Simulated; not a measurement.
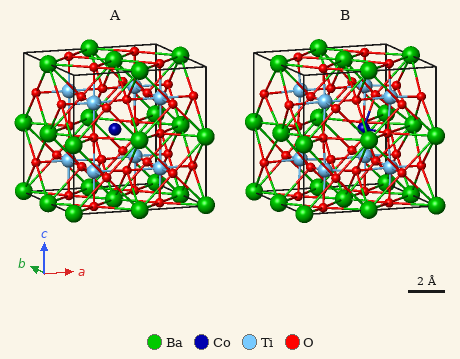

Two geometries of a defect cell of composition Ba$_{7}$CoTi$_{8}$O$_{24}$, drawn at one scale. One is the start of a relaxation, the other its converged end. The picture is a ball-and-stick view of the cell of the calculation (origin shifted), seen slightly off an axis.

The calculation used an electronic-structure code, DFT, PBEsol, PAW, plane waves. Settings: plane-wave cutoff 420 eV; k-point mesh 1 × 1 × 1; mesh shifted by (0.25, 0.25, 0.25); collinear spin; atoms relaxed in a fixed cell; force threshold 0.03 eV/Å; at most 80 steps.

Question: Which of the two is the end point?

Answer: Structure B is the relaxed one. The Co atom moves most: 1.12 Å along +a. Largest moves by element: Co 1.12 Å, O 0.20 Å, Ba 0.20 Å, Ti 0.15 Å. The lattice vectors keep their values. Among the contacts that change: Ba–Co 3.937 → 3.005 Å, Co–O 2.825 → 2.015 Å, Co–O 2.805 → 2.029 Å, Co–O 2.785 → 2.030 Å. New bonds form: Co–O (2.76 → 2.01 Å), Co–O (2.79 → 2.03 Å), Co–O (2.80 → 2.03 Å), Co–O (2.83 → 2.01 Å). Among the angles between lasting bonds that change: Ti–O–Ti 179.6° → 166.4°, Ti–O–Ti 179.3° → 167.6°, Ti–O–Ti 177.3° → 166.1°. After 12 accepted moves (14 points after the start) the energy has fallen by 2.327 eV per cell of the calculation. The largest force component goes from 0.98 to 0.022 eV/Å. The line search rejected the trial steps at points 1, 11 of the run.

Limits of the set-up: the periodic images lie only 7.9 Å apart, so the values are limited by the cell's size.

A run of the PBEsol relaxation behind this (40 atoms in its input) took 20 s of wall time on one NVIDIA GB200 GPU, with 8 threads of Arm Neoverse V2. Command: `dft run in.yaml --threads 8 --pin off --max-ram 118750MiB --runs-dir r --events-out ev --progress --plain --backend cuda --devices 0, --max-vram 170GiB`. The host was shared with other jobs. The program was a development build.
